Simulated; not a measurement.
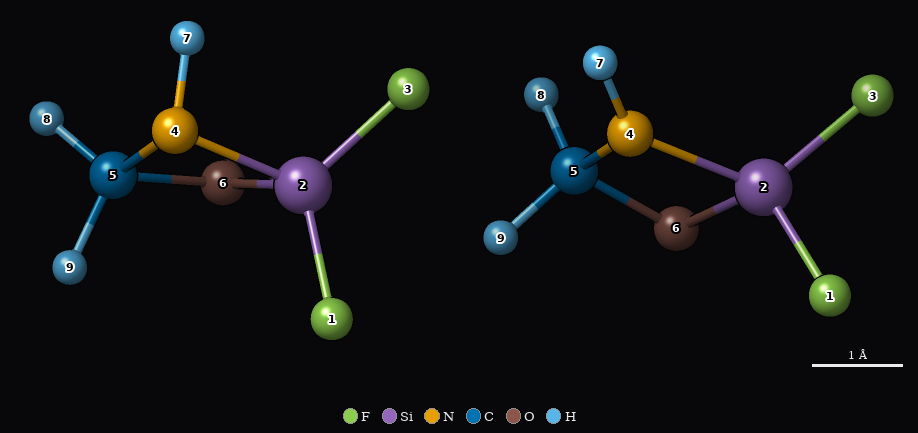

Two geometries of CH₃F₂NOSi (coarse preliminary run), drawn at one scale. One is the start of a relaxation, the other its converged end. The picture is a ball-and-stick view, seen at a tilt.

These are results of RKS PBE-D4/def2-SVP, not measurements. Settings: force threshold 0.03 eV/Å; at most 200 steps.

Question: Which geometry has the lower energy?

Answer: The right one is the relaxed one. The start comes from a force field. After 13 accepted moves (14 points after the start) the energy has fallen by 24.9 kcal/mol. The largest force component goes from 4.2 to 0.0096 eV/Å. The line search rejected the trial step at point 13 of the run, counted from 0. The largest move after the best rigid fit is that of H7, 0.88 Å. Largest moves by element: H 0.88 Å, F 0.54 Å, O 0.51 Å, C 0.11 Å, N 0.06 Å, Si 0.05 Å. Some distances before and after: Si2–N4 1.665 → 1.712 Å, C5–H8 1.073 → 1.115 Å, Si2–O6 1.651 → 1.684 Å, Si2–F3 1.588 → 1.620 Å. Among the angles between lasting bonds that change: Si2–N4–H7 101.5° → 138.2°, C5–N4–H7 106.1° → 123.0°, F1–Si2–F3 117.8° → 103.2°. Among other motions, torsion angles change about C5–O6 by about 25°, Si2–O6 by about 20°.

Timing: the run behind this (9 atoms in its input) took 22 s of wall time on 4 threads of Arm Neoverse V1. Launch command: `dft run in.yaml --threads 4 --pin off --events-out ev --progress --plain --max-ram 10444MiB`. The host was shared, and the program was a development build.
